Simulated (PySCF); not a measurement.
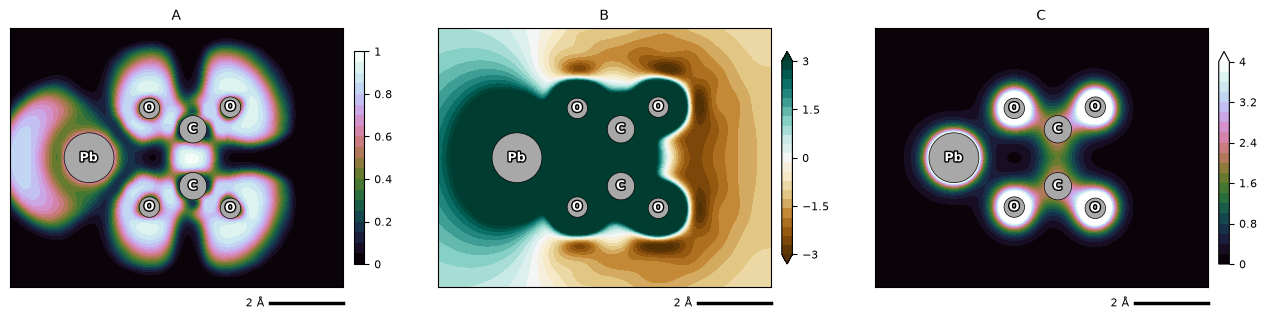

C2O4Pb (Pb(ox)): 3 fields on the molecular plane, with unlabelled colour scales. Grey discs cover the atomic cores.

Core potentials replace the inner electrons of Pb.

Computed with RKS PBE0, Pb def2-SVP with ECP60, O def2-SVP, C def2-SVP; non-relativistic Hamiltonian with scalar-relativistic core potentials where named; density fitting (PySCF 2.14.0).

> Which field does each panel show? The fields are: electron density, electron localisation function and electrostatic potential.

Panel A: electron localisation function. Panel B: electrostatic potential (strongly positive close to the atoms, with negative regions outside electron-rich atoms). Panel C: electron density. From the grid: C–O (1.20 Å): ρ at the midpoint is about 3.4 e/Å³; the ELF peaks at about 0.85 between the atoms (a short, multiple covalent bond). C–C (1.57 Å): the density is about 1.6 e/Å³ at the midpoint; the ELF peaks at about 0.95 between the atoms (a shared electron pair).

The PySCF run behind this (7 atoms in its input) took 16 s of wall time on 2 threads of Arm Neoverse V1. The host was shared with other jobs.
